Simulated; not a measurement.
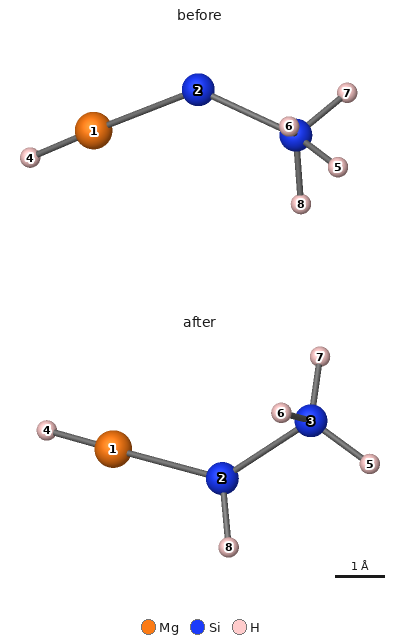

The structure of MgSi₂H₅ (charge +1) before (top) and after (bottom) a relaxation, at one scale.

A ball-and-stick model, seen at a tilt.

The calculation used an electronic-structure code, RKS PBE-D4/def2-SVP.

Input file:
```yaml
crystal:
  periodic: [false, false, false]
  atoms:
    - {symbol: Mg, position_ang: [-1.974986, 1.326410, -1.811064]}
    - {symbol: Si, position_ang: [0.213106, 0.624243, -0.361691]}
    - {symbol: Si, position_ang: [0.820080, -1.094753, 1.135798]}
    - {symbol: H, position_ang: [-3.339363, 1.723070, -2.686728]}
    - {symbol: H, position_ang: [0.979299, -1.757417, 2.381561]}
    - {symbol: H, position_ang: [1.132368, -0.348997, 2.381624]}
    - {symbol: H, position_ang: [2.030262, -1.687326, 0.513521]}
    - {symbol: H, position_ang: [-0.297674, -2.049197, 1.285986]}
basis:
  gaussian: {orbitals: def2-SVP}
total_charge: 1
hamiltonian: {xc: pbe, dispersion: d4}
relax: {f_tol: 0.03, max_steps: 250}
```

Run as
```bash
dft run in.yaml --threads 2 --pin off --events-out ev --progress --plain --max-ram 4352MiB
```

**Describe what moved and what it gained.**

The atom that moves furthest after the best rigid fit is Si2 (1.75 Å). Largest moves by element: Si 1.75 Å, H 1.67 Å, Mg 0.47 Å. Some distances before and after: Si2–H8 3.182 → 1.514 Å, Si3–H8 1.477 → 3.124 Å, Si3–H5 1.420 → 1.498 Å, Si3–H6 1.485 → 1.514 Å. New bonds form, among them: Si2–H8 (3.18 → 1.51 Å). Bonds break, among them: Si3–H8 (1.48 → 3.12 Å). Among the angles between lasting bonds that change: H5–Si3–H6 58.3° → 111.4°, Si2–Si3–H5 157.8° → 109.5°, H5–Si3–H7 95.2° → 115.5°. Over 25 accepted moves (26 points after the start) the energy falls by 91.5 kcal/mol. The largest force component goes from 2.8 to 0.017 eV/Å. The line search rejected the trial step at point 24 of the run, counted from 0. The run took 59 s on 2 threads of Intel Xeon Platinum 8259CL @ 2.50GHz, on a shared host.
